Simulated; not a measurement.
System: C₄H₇F₃ (SMILES FCCCC(F)F).

```xyz
14

F    -0.2274    0.9160   -1.8441
C    -0.6367   -0.3783   -1.5529
C     0.1137   -0.9287   -0.3675
C    -0.1369   -0.1967    0.9446
C     0.5627    1.1329    1.0581
F     0.2957    1.6771    2.2771
F     1.9113    0.9556    0.9901
H    -0.4575   -0.9845   -2.4452
H    -1.7143   -0.3408   -1.3600
H     1.1846   -0.9463   -0.5889
H    -0.1973   -1.9724   -0.2542
H     0.2122   -0.8011    1.7866
H    -1.2074   -0.0233    1.0917
H     0.2847    1.8611    0.2936
```

Geometry: PBE0-D4/def2-TZVP.

All numbers below come from an electronic-structure code, RKS PBE0-D4/def2-TZVPP.

> What will maps of the electron density and electron localisation function show?

C–F (1.39 Å): the density is about 2 e/Å³ at the midpoint, with its minimum of 1.6 e/Å³ about 0.5 Å from C; the ELF peaks at about 0.80 between the atoms; a shared but strongly polarised pair.
C–C (1.51 Å): ρ at the midpoint is about 1.8 e/Å³; the ELF peaks at about 0.95 between the atoms (localised, covalent bonding).
C–H (1.09 Å): ρ at the midpoint is about 2 e/Å³; the ELF climbs to about 1 towards the hydrogen, as it does in any bond to H; a covalent bond by its length.

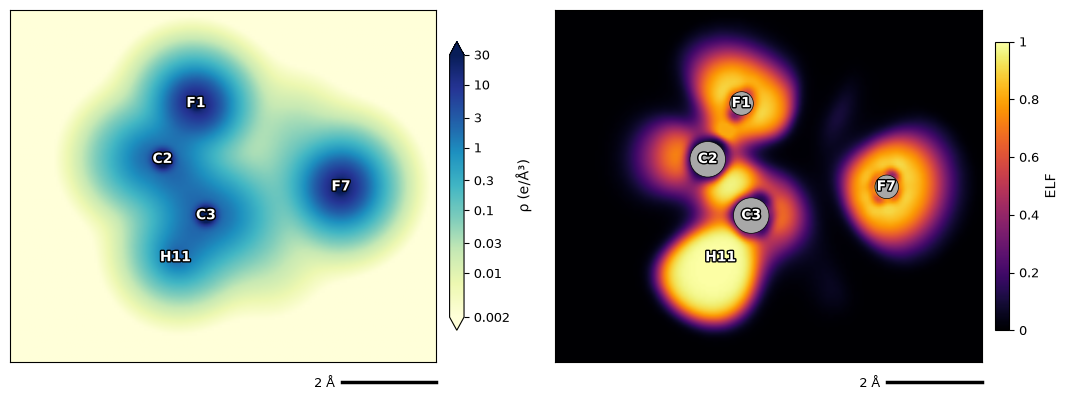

Computed electron density and electron localisation function on the plane of atoms C2, C3 and H11, in this order. Grey discs cover the atomic cores in the ELF map. 

Timing: the PBE0-D4/def2-TZVPP single point behind this (14 atoms in its input) took 4.6 s on 4 threads of Arm Neoverse V2. Launch command: `dft run in.yaml --threads 4 --pin off --events-out ev --progress --plain --max-ram 11315MiB`. The host was shared, and the program was a development build.
